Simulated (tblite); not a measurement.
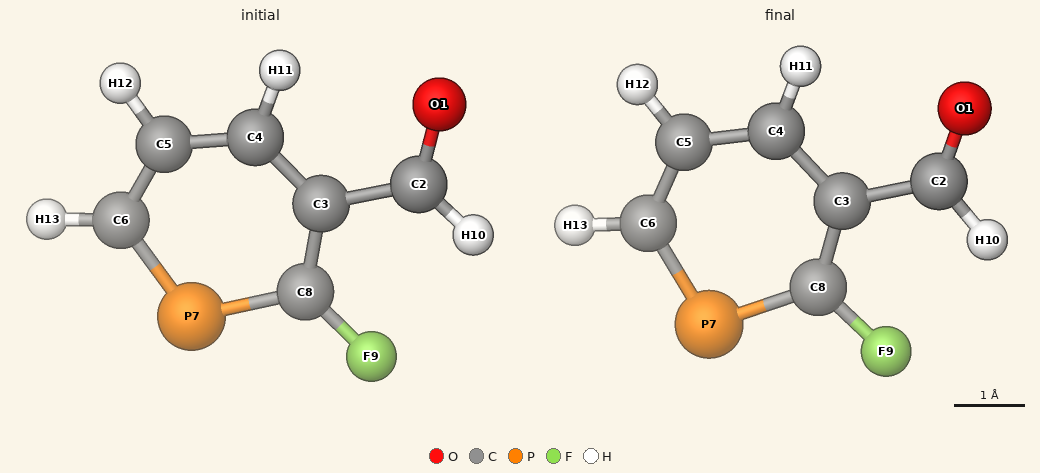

The structure of C6H4FOP before (left) and after (right) a relaxation, at one scale.

A ball-and-stick model, seen from a free direction.

Method: GFN2-xTB geometry optimisation, gas phase (tblite). 

Describe what moved and what it gained.

Answer. Over 26 geometry steps the energy falls by 18.3 kcal/mol. H13 moves most after the best rigid fit: 0.15 Å. Largest moves by element: H 0.15 Å, P 0.13 Å, C 0.12 Å, F 0.11 Å, O 0.10 Å. Some distances before and after: O1–C2 1.285 → 1.203 Å, C3–C4 1.355 → 1.396 Å, C4–H11 1.114 → 1.080 Å, C4–C5 1.351 → 1.381 Å. Bond angles that change, for instance: C6–P7–C8 110.0° → 98.2°, C3–C8–P7 116.2° → 127.6°, C5–C6–P7 115.7° → 126.5°. Cost: 0.09 s on 1 thread of AMD EPYC 9R45 96-Core Processor (shared host).
